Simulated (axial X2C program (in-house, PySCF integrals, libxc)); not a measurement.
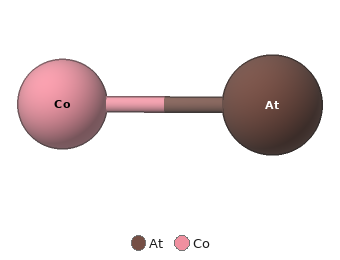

Figure 1. The molecule at the reference distance of 2.541 Å.

AtCo⁺: relativistic diatomic calculation

System: AtCo⁺. The reference is closed-shell AtCo; the roots are the vertical energies to take an electron from it, which leaves states of AtCo⁺. The distance is the PBE0 minimum at charge 0.
Method: EOM-IP-CCSD, two-component X2C with atomic mean-field Coulomb and Gaunt terms, At dyall-cv3z, Co dyall-cv3z (cores contracted) (axial X2C program (in-house, PySCF integrals, libxc)).

## Results in brief

| quantity | value |
| --- | --- |
| outcome | converged |
| HF energy of the reference AtCo | −24269.84830 hartree |
| MP2 energy of the reference AtCo | −24270.32372 hartree |
| CCSD energy of the reference AtCo (with the MP2 share of the virtual spinors left out of the coupled-cluster step) | −24270.33730 hartree |
| CCSD(T) energy of the reference AtCo | −24270.36326 hartree |
| T1 diagnostic (spinor form; for a closed shell √2 times the usual value) | 0.040 |
| hardware | 1 thread of Arm Neoverse V1, 24 GiB of memory available, shared host |
| wall time | 21 s |
| peak memory | 1 GiB |

## Input
```
{"zs": [85, 27], "q": 1, "bas": ["dyall-cv3z", "dyall-cv3z"], "r0": 2.58, "eom": "ip", "rq": 0, "thr": -1.0, "nmax": 95, "grid": [1, 0.96, 1.045, 0.92, 1.09, 1.15]}
```

The line is the task of a batch: nuclear charges, charge, bases, a first guess of the distance and further settings. This report covers the levels named above. The log is that of the reference distance 2.541 Å.

The run was one of a batch that the task file lists, launched with:
```bash
python <driver script> task.json out
```

## The program's output
```
two-component X2C + atomic mean field  HF
basis functions 256  fitting functions 1417  grid points 5801
iter        total energy     max residual
   1     -24269.477875739     1.84e+01
   2     -24269.843083535     9.95e-02
   3     -24269.845661281     2.45e-01
   4     -24269.847813953     4.58e-02
   5     -24269.848089444     2.11e-02
   6     -24269.848240700     3.33e-02
   7     -24269.848264511     2.79e-03
   8     -24269.848271360     5.37e-03
   9     -24269.848277034     5.59e-03
  10     -24269.848283902     3.09e-03
  11     -24269.848291412     7.66e-04
  12     -24269.848297078     2.69e-03
  13     -24269.848299358     1.71e-03
  14     -24269.848299859     4.09e-04
  15     -24269.848299968     1.40e-04
  16     -24269.848300004     1.87e-04
  17     -24269.848300023     8.13e-05
  18     -24269.848300027     9.71e-06
  19     -24269.848300028     1.48e-05
  20     -24269.848300028     5.87e-06
  21     -24269.848300028     7.50e-07
converged
one-electron -34096.82607406  Coulomb 9845.98940743  exact exchange -473.59167116  xc functional 0.00000000  nuclear repulsion 477.94635933  atomic mean-field constant -23.36632157
correlated 16  virtual 284  natural virtual 88  E(MP2) -0.475421906  MP2 remainder -0.052415981
iter   CCSD correlation   residual
   1     -0.397157815   1.97e-01
   2     -0.414730575   1.15e-01
   3     -0.424755217   7.40e-02
   4     -0.429978403   5.00e-02
   5     -0.434566844   3.06e-02
   6     -0.435661027   1.49e-02
   7     -0.436028827   9.63e-03
   8     -0.436390093   6.71e-03
   9     -0.436451353   4.82e-03
  10     -0.436608328   2.78e-03
  11     -0.436586170   1.52e-03
  12     -0.436614310   9.77e-04
  13     -0.436615575   7.26e-04
  14     -0.436610256   5.85e-04
  15     -0.436608844   4.40e-04
  16     -0.436600562   3.44e-04
  17     -0.436593457   2.72e-04
  18     -0.436592294   2.17e-04
  19     -0.436586867   1.70e-04
  20     -0.436588492   1.23e-04
  21     -0.436587586   8.95e-05
  22     -0.436587658   6.10e-05
  23     -0.436587778   4.01e-05
  24     -0.436587556   2.84e-05
  25     -0.436587142   2.08e-05
  26     -0.436586975   1.61e-05
  27     -0.436586516   1.28e-05
  28     -0.436586453   1.03e-05
  29     -0.436586267   8.63e-06
  30     -0.436586283   7.37e-06
(T) -0.02595651885185975  T1 0.0397  D1 0.0953  max T2 0.114
EOM-IP-CCSD roots
2*Omega      energy/Eh   energy/eV  one-particle weight
    1       0.30739124      8.3645      0.912
    1       0.31917469      8.6852      0.790
    1       0.35828297      9.7494      0.734
    1       0.39150215     10.6533      0.043
    3       0.29208721      7.9481      0.944
    3       0.34761838      9.4592      0.689
    3       0.40470883     11.0127      0.000
    5       0.33459404      9.1048      0.661
```

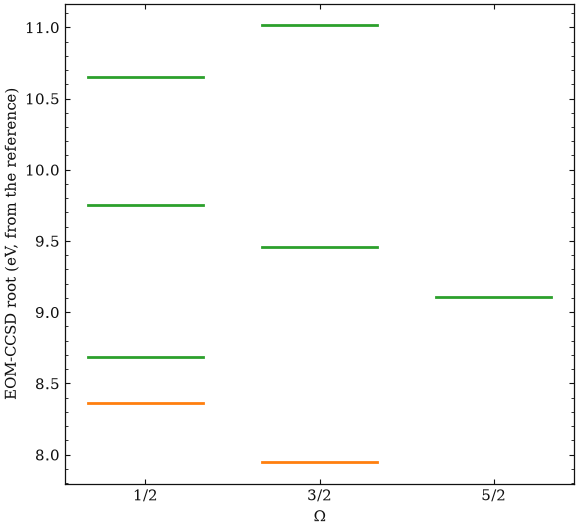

Figure 2. EOM-CCSD roots by Ω at 2.54 Å; roots whose one-particle weight is under 0.8 have the second colour. The lowest has Ω = 3/2 and lies at 7.948 eV, with one-particle weight 0.94. 6 of the 8 roots are less well described at this level.
